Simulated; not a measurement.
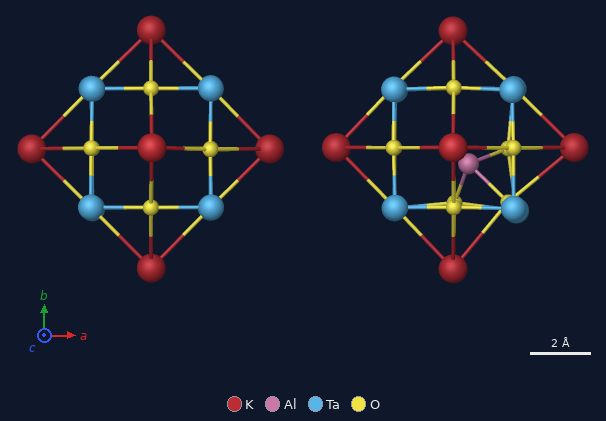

Two geometries of a defect cell of composition K$_{7}$AlTa$_{8}$O$_{24}$ (cell charge +1), drawn at one scale. One is the start of a relaxation, the other its converged end. The picture is a ball-and-stick view of the atoms within 4.2 Å of the atom that moves most (axes of the cell of the calculation (origin shifted)), seen along the c axis.

These are results of DFT, PBEsol, PAW, plane waves, not measurements. Settings: plane-wave cutoff 420 eV; k-point mesh 1 × 1 × 1; mesh shifted by (0.25, 0.25, 0.25); collinear spin; atoms relaxed in a fixed cell; force threshold 0.03 eV/Å; at most 80 steps.

Q: Which geometry has the lower energy?

A: The right one is the relaxed one. The atoms of the start lie slightly off their symmetric places, so part of the fall in energy undoes that. The atom that moves furthest is the Al atom (0.90 Å along [1 −1 −1]). Largest moves by element: Al 0.90 Å, O 0.26 Å, Ta 0.15 Å, K 0.10 Å. The cell stays as it was. Near-neighbour distances that change, for instance: Al–O 2.838 → 1.915 Å, Al–O 2.820 → 1.907 Å, Al–Ta 3.490 → 2.731 Å, K–Ta 3.427 → 3.570 Å. New bonds form, among them: Al–O (2.82 → 1.91 Å), Al–O (2.82 → 1.92 Å), Al–O (2.84 → 1.92 Å). After 12 geometry steps the energy has fallen by 1.746 eV per cell of the calculation. Largest force component: 0.96 eV/Å at the start, 0.012 eV/Å at the end.

Limits of the set-up: the periodic images lie only 8.0 Å apart, so the values are limited by the cell's size; the cell is charged, on a uniform background, and energies carry no finite-size correction.

The PBEsol relaxation behind this (40 atoms in its input) took 88 s of wall time on 7 threads of Arm Neoverse V2. Command: `dft run in.yaml --threads 7 --pin off --max-ram 13300MiB --runs-dir r --events-out ev --progress --plain`. The host was shared with other jobs. The program was a development build.
